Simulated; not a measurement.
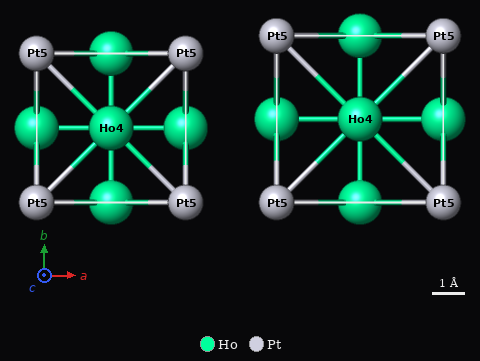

Two geometries of crystalline Ho4Pt (a generated structure, set up in Pm-3m) (coarse preliminary run), drawn at one scale. One is the start of a relaxation, the other its converged end. A ball-and-stick model of the cell of the calculation, seen along the c axis.

Level of theory: DFT PBE, scalar-relativistic, plane waves, PAW; 4f electrons in the core of a trivalent norm-conserving potential. Settings: plane-wave cutoff 690 eV; k-point mesh 4 × 4 × 4; occupations gaussian; smearing width 0.1 eV; no spin polarisation; cell and atoms relaxed; force threshold 0.04 eV/Å; at most 70 steps.

### Which one is relaxed?

The right one is the relaxed one. No atom moves by more than 0.005 Å relative to the cell. Cell: a = b = c 4.752 → 5.316 Å (+11.9 %). Volume +40.0 %. Near-neighbour distances that change, for instance: Ho–Ho 3.360 → 3.759 Å, Ho–Pt 3.360 → 3.759 Å, Ho–Ho 2.376 → 2.658 Å. The space group stays Pm-3m (No. 221). After 4 accepted moves (6 points after the start) the energy has fallen by 2.219 eV per cell of the calculation. All forces vanish by symmetry, so only the cell relaxes. The pressure goes from 22.76 to 0.04 GPa. At 2 points the geometry stayed and the basis and grid were re-selected for the new cell (energy shift of 53.9 meV per cell of the calculation at most each time).

Run time: the PBE cell relaxation behind this (5 atoms in its input) needed 88 s on one thread of Arm Neoverse N1, with a peak memory of 0.47 GiB. Command: `dft run input.yaml --threads 1 --pin off --max-ram 2560MiB --backend cpu --events-out ev --progress --plain --runs-dir out`. The host was shared, and the program was a development build.
